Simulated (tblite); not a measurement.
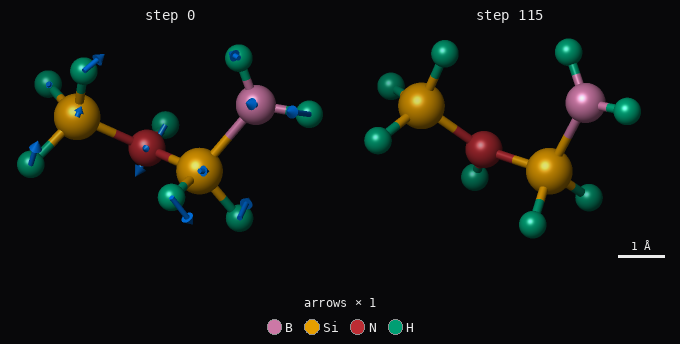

The structure of BSi₂NH₈ before (left) and after (right) a relaxation, at one scale. The blue arrows give the displacements, at their true length.

A ball-and-stick model, seen at a tilt.

Level of theory: GFN2-xTB geometry optimisation, gas phase in tblite 0.8.0. 

Question: What changed between the two?

Answer: After 115 geometry steps the energy has fallen by 0.369 eV. An H atom moves most after the best rigid fit: 1.33 Å. Largest moves by element: H 1.33 Å, B 0.36 Å, Si 0.29 Å, N 0.13 Å. Near-neighbour distances that change, for instance: N–Si 1.765 → 1.729 Å, H–N 1.041 → 1.008 Å, H–Si 1.494 → 1.471 Å, H–Si 1.472 → 1.485 Å. Bond angles that change, for instance: Si–N–Si 116.8° → 130.2°, B–Si–H 104.3° → 114.7°, N–Si–H 114.4° → 107.3°. Among other motions, groups turn about B–Si by about 60°.

Time and hardware: the GFN2-xTB geometry optimisation behind this (12 atoms in its input) needed 1.6 s on one thread of Intel Xeon at 2.5 GHz, with a peak memory of 0.18 GiB. The host was shared, so the time is rough.
